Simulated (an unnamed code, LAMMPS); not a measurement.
free surface of aqueous Ca2+ and SO4 2-, 6.5 mol of salt per kg of water at 360 K: Lowdin charge (valence less population).

Method: Kohn-Sham DFT, PBE+D3(BJ), PAW (set soft_2), plane waves (unnamed code). Run with cutoff 420 eV, 1×1×1 k-mesh, fixed occupations, threads 4, repeats 1×1×1. One k-point samples the zone, so gaps and level spacings can miss the band edges. The program's warnings: xc potential rough in thin density. The mean temperature of 448 K lies well off the 360 K of the input, so the thermostat hasn't yet brought the run to equilibrium. Only the Γ point is sampled, in a cell whose shortest periodic width is 11 Å.

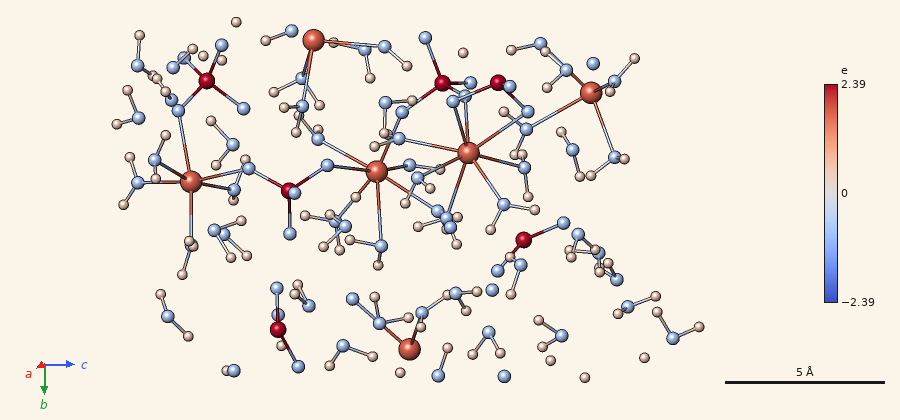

Atoms coloured by Lowdin charge (valence less population). Bonds to atoms that aren't drawn are left out. Some periodic images of atoms are drawn too.

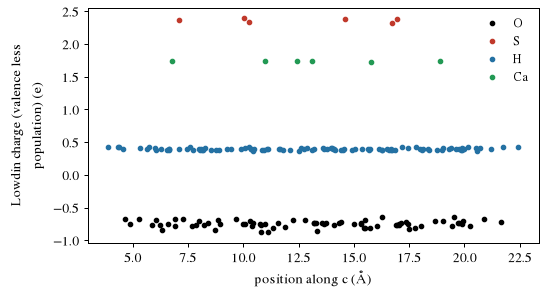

Lowdin charge (valence less population) along the cell.

**Question.** What does this show?

Electrons move towards the most electronegative element, O, which turns negative. Of the Lowdin charge (valence less population) by atom, the largest in size is 2.39 e, on S27; means by element: O -0.75, S 2.37, H 0.39, Ca 1.74.

Measured cost of this study's runs, whether or not they are used above (Ca2H34S2O25, 189 atoms), on shared hosts:

| program | run | level | k-mesh | cutoff | hardware | wall time |
| --- | --- | --- | --- | --- | --- | --- |
| unnamed code | SCF | PBE+D3(BJ) | 1×1×1 | 420 eV | 4 threads of Arm Neoverse V2 | 29 s |
| unnamed code | dynamics of 100 steps | PBE+D3(BJ) | 1×1×1 | 420 eV | 4 threads of Arm Neoverse V2 | 33 min |
| unnamed code | SCF and DOS | PBE+D3(BJ) | 1×1×1 | 420 eV | 4 threads of Arm Neoverse V2 | 69 s |

[Hosts, paths, dates, database ids (printed as entryN), source tags and the programs' standing remarks are cut or masked in the printed files.]
